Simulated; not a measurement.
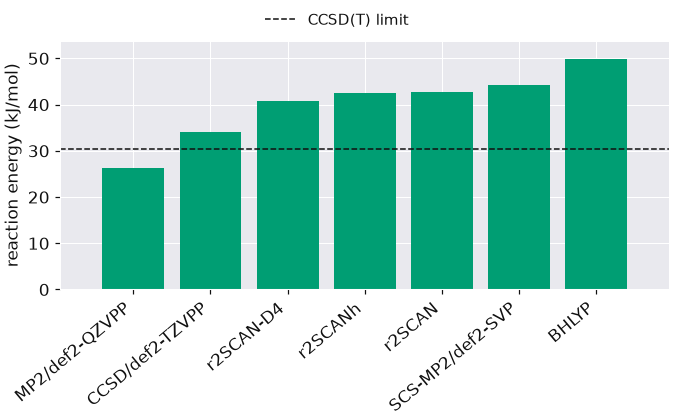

Electronic reaction energy of InH₂S₂F ([F][In]([SH])[SH]) + CH₄O (CO) → CH₅InOS₂ (C[O][In]([SH])[SH]) + HF (F) (SMILES in brackets) at several levels (functionals in def2-TZVPP unless a basis is named), isolated molecules at PBE0-D4 triple-zeta geometries, minima by their frequencies, no zero-point or thermal terms. The line is frozen-core CCSD(T) at the basis limit (MP2 extrapolated from triple and quadruple zeta, plus CCSD(T) less MP2 in a smaller set). No dispersion term is added to r2SCANh, r2SCAN and BHLYP. The distance of MP2/def2-QZVPP, CCSD/def2-TZVPP and SCS-MP2/def2-SVP to the limit includes basis error. Core potentials past Kr.

What range do the values span, the line included?

From 26.3 kJ/mol (MP2/def2-QZVPP) to 49.8 kJ/mol (BHLYP).

Which level comes closest to the line (CCSD(T) limit), and which misses most?

Closest CCSD/def2-TZVPP (34.0 kJ/mol), against 30.4 kJ/mol; farthest BHLYP (49.8 kJ/mol).

Caveats: outer-core shells are correlated without core-valence functions, which makes the correlated values less sure; spin-orbit coupling is left out, and with In it can shift these values; one conformer of each flexible molecule.
